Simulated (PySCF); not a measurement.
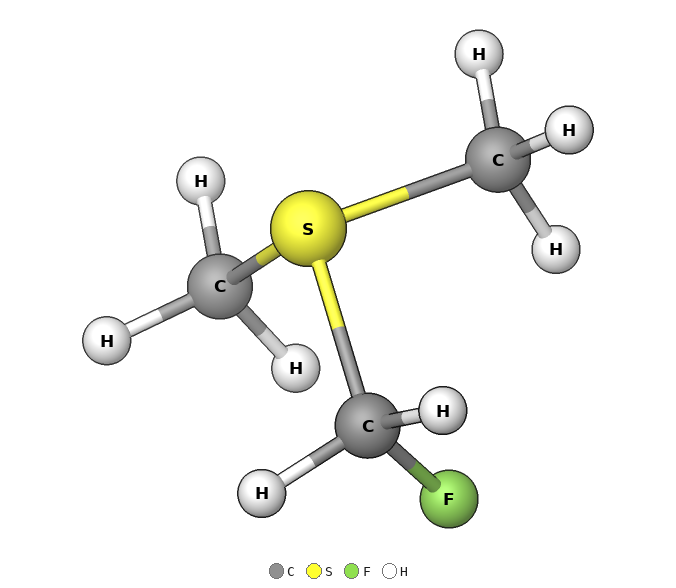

A ball-and-stick model of a molecule.

State: charge +1, singlet. Computed geometry: GFN2-xTB optimisation. No frequency run is at hand to confirm it as a minimum.

> Give the formula.

C3H8FS(+), 13 atoms: 3 carbon, 8 hydrogen, 1 fluorine and 1 sulfur.

> What is the point group of this geometry?

Cs.

> How many atoms are distinct by symmetry?

8: 2 C, 1 S, 1 C, 1 F, 2 H, 2 H, 2 H, 2 H.

> Does it have rings?

It has no ring.

> Give a SMILES string for it.

C[S+](C)CF

The parts below concern this one geometry. Atoms keep their numbers from picture to picture.

Geometry

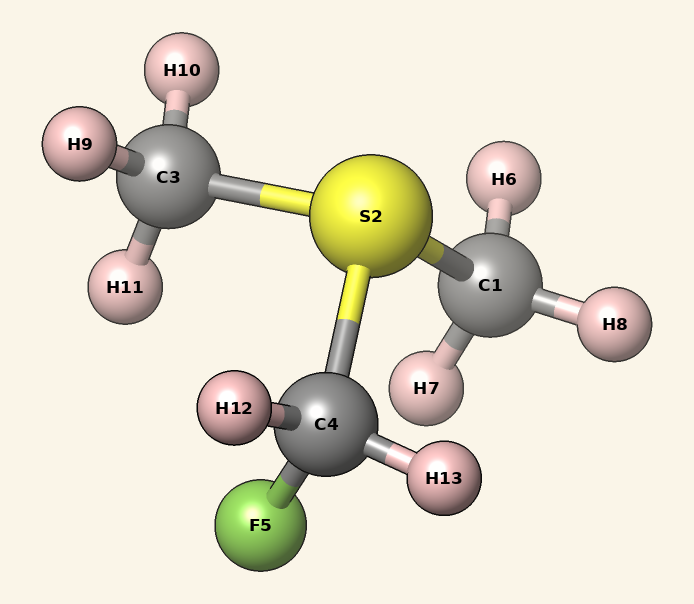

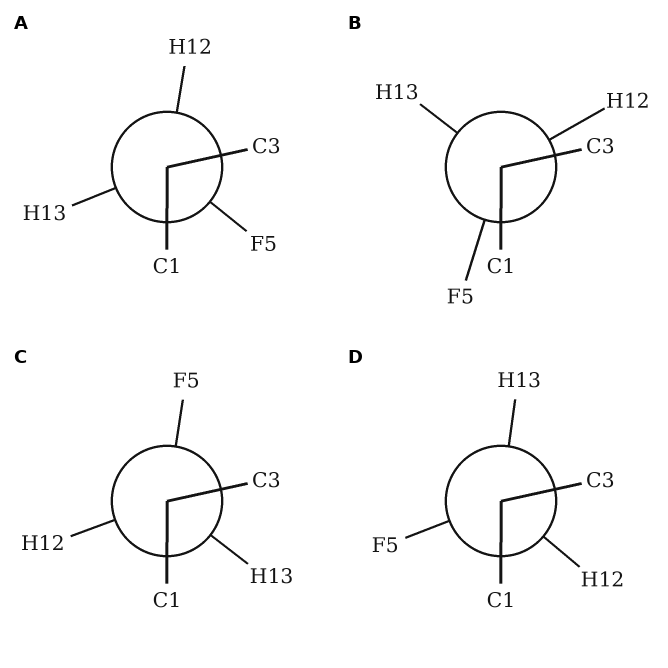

Atoms fade into the background with distance from the viewer. Bonds that would overlap in a projection are set slightly apart. No frequency run is at hand to confirm it as a minimum.

> Which Newman projection shows the view along S2–C4, with S2 in front?

A. The torsion angle C1–S2–C4–F5 is −51°, synclinal (gauche).

Electronic properties

No frequency run is at hand to confirm it as a minimum. Level of theory: PBE0/def2-SVPD, gas phase (PySCF 2.14.0). Excitations: vertical, linear response.

Computed properties:

- HOMO energy (Kohn–Sham orbital): −14.75 eV
- LUMO energy (Kohn–Sham orbital): −5.32 eV
- HOMO–LUMO gap: 9.44 eV
- mean static polarisability: 53.5 bohr³
- lowest vertical singlet excitation: 8.16 eV
- its oscillator strength: 0.075

NMR shielding

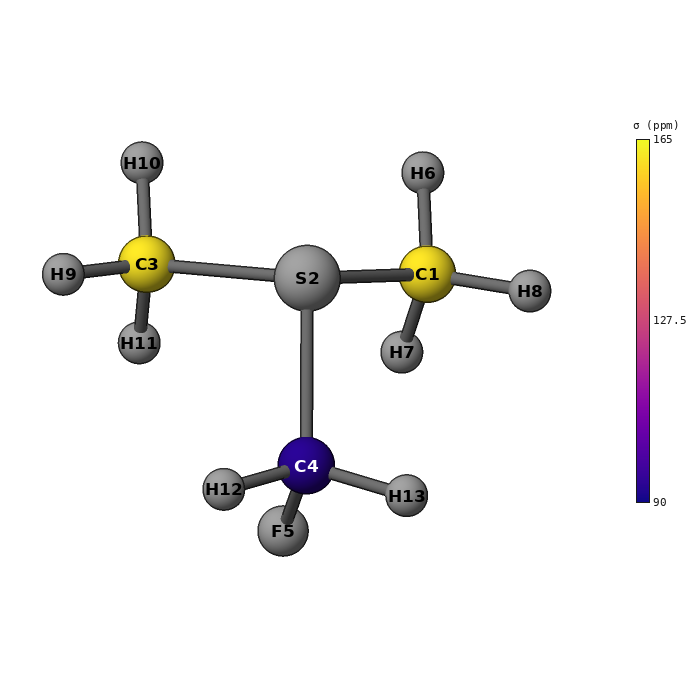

Atoms are coloured by their isotropic NMR shieldings (C only, the others grey). No frequency run is at hand to confirm it as a minimum. Properties computed with GIAO PBE0/pcSseg-1 NMR shielding, non-relativistic, gas phase (PySCF 2.14.0).

Give the isotropic NMR shieldings of the C atoms atom by atom.

```tsv
atom	σ (ppm)
C1	160.9
C3	160.9
C4	93.5
```

Bond orders

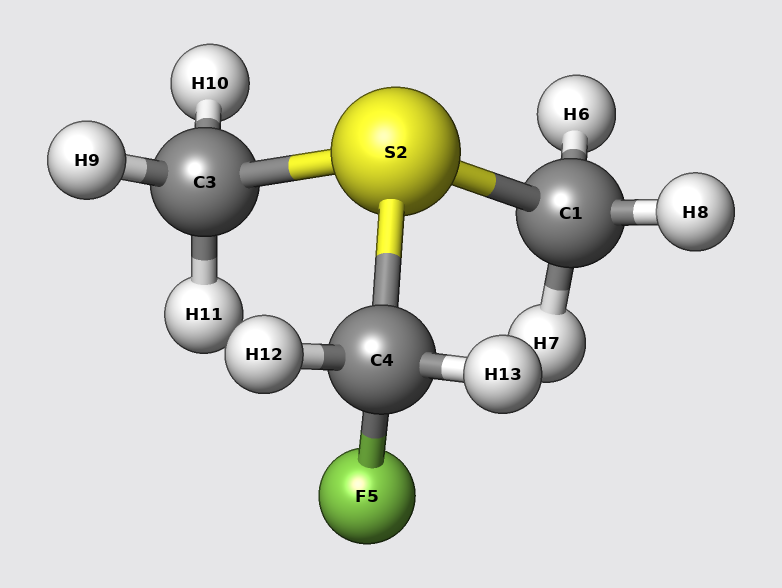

Every bond is drawn as one stick. No frequency run is at hand to confirm it as a minimum. Computed with PBE0/pcSseg-1 (PySCF 2.14.0).

List the Mayer bond orders of C1–S2, S2–C4, C1–H8, C1–H6, C1–H7, C4–F5, C4–H12 (one bond of each equivalent set).

| bond | Mayer order | length (Å) |
| --- | --- | --- |
| C1–S2 | 0.94 | 1.808 |
| S2–C4 | 0.90 | 1.854 |
| C1–H8 | 0.93 | 1.087 |
| C1–H6 | 0.93 | 1.087 |
| C1–H7 | 0.93 | 1.087 |
| C4–F5 | 0.94 | 1.344 |
| C4–H12 | 0.92 | 1.094 |

Wall time of the runs with 13 atoms in the input: PBE0/pcSseg-1 NMR shielding, 16 s; TDDFT PBE0/def2-SVPD, 23 s. They ran on one thread of Intel Xeon at 2.7 GHz. Each time covers all that its run computed. The hosts were shared, so the times are rough.
